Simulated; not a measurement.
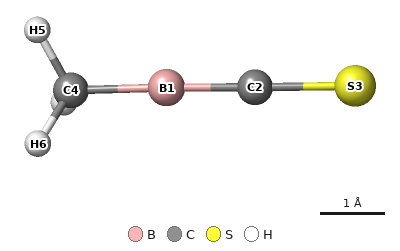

C₂H₃BS, before the relaxation. A ball-and-stick model, seen face on.



Computed with RKS PBE0-D4/def2-TZVP.

The input:
```yaml
crystal:
  periodic: [false, false, false]
  atoms:
    - {symbol: B, position_ang: [0.211744, -0.280671, 0.232080]}
    - {symbol: C, position_ang: [0.754783, -1.389690, 0.903183]}
    - {symbol: S, position_ang: [1.385072, -2.643685, 1.654916]}
    - {symbol: C, position_ang: [-0.433622, 0.881504, -0.519677]}
    - {symbol: H, position_ang: [0.276888, 1.525038, -1.079928]}
    - {symbol: H, position_ang: [-1.109362, 1.511789, 0.096071]}
    - {symbol: H, position_ang: [-1.085504, 0.395714, -1.286645]}
basis:
  gaussian: {orbitals: def2-TZVP}
hamiltonian: {xc: pbe0, dispersion: d4}
relax: {f_tol: 0.005, max_steps: 200}
```

Launched with:
```bash
dft run in.yaml --threads 2 --pin off --events-out ev --progress --plain --max-ram 4352MiB
```

Where does the relaxation end?

Answer. The atom that moves furthest after the best rigid fit is S3 (0.045 Å). By element the largest moves are S 0.045 Å, H 0.037 Å, C 0.020 Å, B 0.014 Å. Near-neighbour distances that change, for instance: C2–S3 1.592 → 1.568 Å, B1–C2 1.405 → 1.385 Å, C4–H5 1.110 → 1.093 Å, C4–H7 1.118 → 1.100 Å. After 7 accepted moves (8 points after the start) the energy has fallen by 0.042 eV. Largest force component: 0.9 eV/Å at the start, 0.0018 eV/Å at the end. The line search rejected the trial step at point 6 of the run, counted from 0.

History of the run:

| step | E − E(0), eV | largest force component, eV/Å | note |
| --- | --- | --- | --- |
| 0 | 0.0000 | 0.8996 |  |
| 1 | -0.0366 | 0.4241 |  |
| 2 | -0.0416 | 0.0300 |  |
| 3 | -0.0416 | 0.0143 |  |
| 4 | -0.0416 | 0.0235 |  |
| 5 | -0.0417 | 0.0103 |  |
| 6 | -0.0415 | 0.0632 | rejected |
| 7 | -0.0417 | 0.0062 |  |
| 8 | -0.0417 | 0.0018 |  |

The structure at the end:

```xyz
7

B     0.1989   -0.2858    0.2354
C     0.7497   -1.3741    0.8911
S     1.3751   -2.6041    1.6356
C    -0.4361    0.8695   -0.5187
H     0.2796    1.4958   -1.0568
H    -1.0892    1.4945    0.0951
H    -1.0780    0.4042   -1.2817
```

The PBE0-D4/def2-TZVP run behind this (7 atoms in its input) took 40 s on 2 threads of Intel Xeon 6975P-C. The host was shared, and the program was a development build.
